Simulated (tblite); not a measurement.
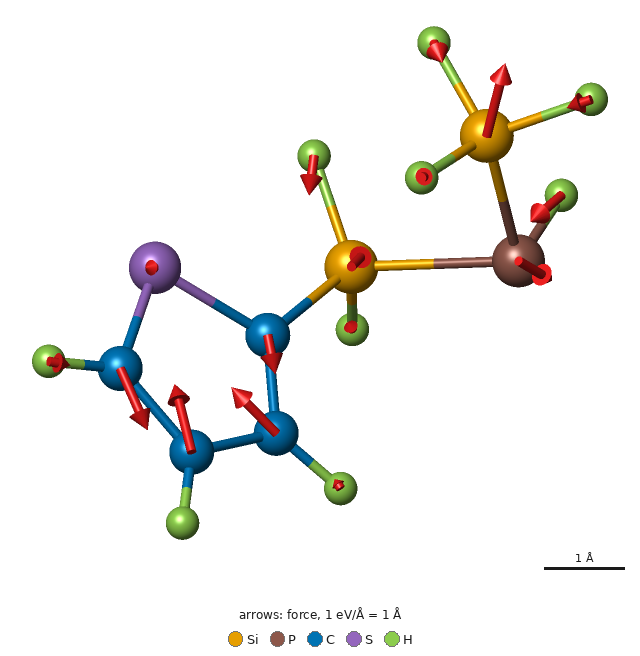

Starting geometry of C$_{4}$H$_{9}$PSSi$_{2}$ with the computed forces as red arrows. The picture is a ball-and-stick view, seen from a free direction.

Computed with GFN2-xTB geometry optimisation, gas phase in tblite 0.8.0. 

Is this structure relaxed? If not, where do the atoms go?

Answer. It isn't relaxed: the largest force vector, on a Si atom, is 1.04 eV/Å. The final displacements have little in common with the starting forces (cosine between the two patterns 0.13). The energy falls by 4.34 kcal/mol in 150 geometry steps. An H atom moves most after the best rigid fit: 1.39 Å. Largest moves by element: H 1.39 Å, S 1.12 Å, C 0.68 Å, Si 0.36 Å, P 0.24 Å. Among the contacts that change: H–P 1.420 → 1.378 Å, P–Si 2.194 → 2.230 Å, H–Si 1.497 → 1.470 Å, H–Si 1.485 → 1.462 Å. Among the angles between lasting bonds that change: Si–P–Si 94.9° → 102.8°, P–Si–H 109.4° → 114.9°, Si–C–S 116.1° → 120.7°. Among other motions, torsion angles change about C–Si by about 45°. Cost: 2.7 s on 1 thread of Arm Neoverse N1, on a shared host.
